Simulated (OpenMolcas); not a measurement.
# A workflow on triplet BH2F

Wanted: a single-point energy (UHF/STO-3G), then the energy (CASSCF(2,2)/STO-3G), then the energy (CASPT2(2,2)/STO-3G), then a single-point energy (SC-NEVPT2(2,2)/STO-3G), then a single-point energy (MRCI(2,2)/STO-3G) of triplet BH2F. 

The results are computed with OpenMolcas 26.06.

## Step 1: The molecule

BH2F has 4 atoms, charge 0, and is taken as a triplet. As SMILES of the parent species, `[H]B([H])F`. Geometry: relaxed at GFN2-xTB. That shape belongs to the parent species and isn't relaxed for this state.

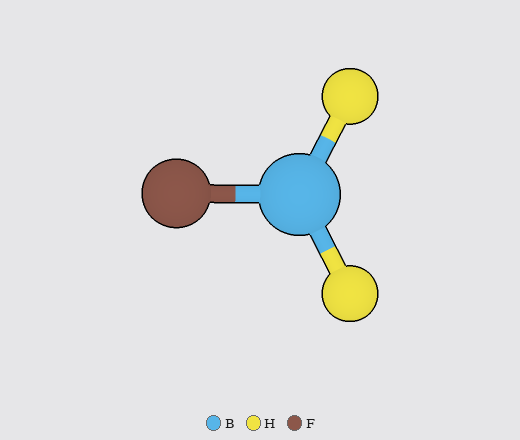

The structure, seen from a chosen angle (boron blue, hydrogen yellow, fluorine brown).

## Step 2: A single-point energy at UHF/STO-3G (run 1)

File input.xyz:

```xyz
4

B      0.029990     0.049200     0.000600
H      1.198420    -0.033970     0.015630
H     -0.578270     1.050180    -0.019450
F     -0.650140    -1.065400     0.003230
```

File step1.input:

```
* BFH2 Hartree-Fock

&GATEWAY
 BasLib=$CurrDir
 Coord=input.xyz
 Basis=STO-3G
 Group=NoSym

&SEWARD

&SCF
 UHF
 Spin=3
 Scramble=0.25
 PrOrbitals=1 1
```

The basis set STO-3G is read from a file made from the Basis Set Exchange's data (not shown).

Run with:

```
export MOLCAS_MEM=1860
pymolcas step1.input > step1.log
```

The program printed, shortened:

```text
--- Start Module: gateway ---
[...]
--- Stop Module: gateway /rc=_RC_ALL_IS_WELL_ ---
--- Start Module: seward ---
[...]
      Basis functions           12
--- Stop Module: seward /rc=_RC_ALL_IS_WELL_ ---
--- Start Module: scf ---
[...]
       Convergence after  22 Iterations
[...]
::    Total SCF energy                               -123.3677195420
[...]
      Total spin, S                                     1.0013547479
[...]
      Total electronic charge=   16.000000
      Total            charge=   -0.000000
[...]
      Dipole Moment (debye):
      Origin of the operator (angstrom)=   -0.3559   -0.5832    0.0020
                   X= -1.1141E+00               Y= -1.8257E+00               Z=  2.7744E-03           Total=  2.1387E+00
      Quadrupole Moment (debye*angstrom):
[...]
--- Stop Module: scf /rc=_RC_ALL_IS_WELL_ ---
[...]
```

Run time: 1.7 s. Hardware: 1 thread of Arm Neoverse V2, shared host; peak memory 0.37 GiB.

## Step 3: The energy at CASSCF(2,2)/STO-3G (run 2)

input.xyz is that of step 2.

File step2.inp:

```
>>> EXPORT MOLCAS_PRINT=2

&GATEWAY
 BasLib=$CurrDir
 Coord=input.xyz
 Basis=STO-3G
 Group=NoSym

&SEWARD

&RASSCF
 FileOrb=$CurrDir/step1.UnaOrb
 Spin=3
 Nactel=2 0 0
 Inactive=7
 Ras2=2
 OrbListing=Nothing
 OrbAppear=Compact
```

The basis set STO-3G is read from a file made from the Basis Set Exchange's data (not shown).

Run with:

```
export MOLCAS_MEM=1860
pymolcas step2.inp > step2.log
```

The program printed, shortened:

```text
--- Start Module: gateway ---
[...]
--- Stop Module: gateway /rc=_RC_ALL_IS_WELL_ ---
--- Start Module: seward ---
[...]
      Basis functions           12
--- Stop Module: seward /rc=_RC_ALL_IS_WELL_ ---
--- Start Module: rasscf ---
[...]
      Number of active orbitals                  2
[...]
      Spin quantum number                      1.0
[...]
      Active orbitals                            2
[...]
      Number of CSFs                             1
[...]
      Number of root(s) required                 1
[...]
      Convergence after  9 iterations
[...]
      printout of CI-coefficients larger than  0.05 for root  1
      energy=    -123.365618
      conf/sym  11     Coeff  Weight
             1  uu   1.00000 1.00000
      Natural orbitals and occupation numbers for root  1
      sym 1:   1.000000   1.000000
      ************************************************************************************************************************
      *                                                    Final results                                                     *
[...]
::    RASSCF root number  1 Total energy:   -123.36561798
[...]
      Total electronic charge=   16.000000
      Total            charge=   -0.000000
[...]
      Dipole Moment (debye):
      Origin of the operator (angstrom)=   -0.3559   -0.5832    0.0020
                   X= -1.1220E+00               Y= -1.8388E+00               Z=  2.7935E-03           Total=  2.1541E+00
      Quadrupole Moment (debye*angstrom):
[...]
--- Stop Module: rasscf /rc=_RC_ALL_IS_WELL_ ---
[...]
```

Wall time 1.6 s (1 thread of Arm Neoverse V2, shared host); peak memory 0.37 GiB.

## Step 4: A single-point energy at CASPT2(2,2)/STO-3G (run 3)

input.xyz is that of step 3.

File step3.input:

```
&GATEWAY
 BasLib=$CurrDir
 Coord=input.xyz
 Basis=STO-3G
 Group=NoSym

&SEWARD

&RASSCF
 FileOrb=$CurrDir/step2.RasOrb
 Spin=3
 Nactel=2 0 0
 Inactive=7
 Ras2=2
 OrbListing=Nothing
 OrbAppear=Compact

&CASPT2
 Imaginary=0.1
 Frozen=2
```

The basis set STO-3G is read from a file made from the Basis Set Exchange's data (not shown).

Run with:

```
export MOLCAS_MEM=1860
pymolcas step3.input > step3.log
```

The program printed, shortened:

```text
--- Start Module: gateway ---
[...]
--- Stop Module: gateway /rc=_RC_ALL_IS_WELL_ ---
[...]
      Basis functions           12
[...]
--- Start Module: rasscf ---
[...]
      Number of active orbitals                  2
[...]
      Spin quantum number                      1.0
[...]
      Active orbitals                            2
[...]
      Number of CSFs                             1
[...]
      Number of root(s) required                 1
[...]
      Convergence after  4 iterations
[...]
      printout of CI-coefficients larger than  0.05 for root  1
      energy=    -123.365618
      conf/sym  11     Coeff  Weight
             1  uu   1.00000 1.00000
      Natural orbitals and occupation numbers for root  1
      sym 1:   1.000000   1.000000
      ************************************************************************************************************************
      *                                                    Final results                                                     *
[...]
::    RASSCF root number  1 Total energy:   -123.36561798
[...]
      Total electronic charge=   16.000000
      Total            charge=   -0.000000
[...]
      Dipole Moment (debye):
      Origin of the operator (angstrom)=   -0.3559   -0.5832    0.0020
                   X= -1.1220E+00               Y= -1.8388E+00               Z=  2.7943E-03           Total=  2.1541E+00
      Quadrupole Moment (debye*angstrom):
[...]
--- Stop Module: rasscf /rc=_RC_ALL_IS_WELL_ ---
--- Start Module: caspt2 ---
[...]
 ###    WARNING: User changed nr of frozen orbitals.                         ###
 ###############################################################################
[...]
      E2 (Variational):          -0.0462424726
      Total energy:            -123.4118604539
[...]
      Reference weight:           0.97967
[...]
::    CASPT2 Root  1     Total energy:   -123.41186045
[...]
--- Stop Module: caspt2 /rc=_RC_ALL_IS_WELL_ ---
[...]
```

Wall time 1.6 s (1 thread of Arm Neoverse V2, shared host); peak memory 0.37 GiB.

[end of part 1 of 2]
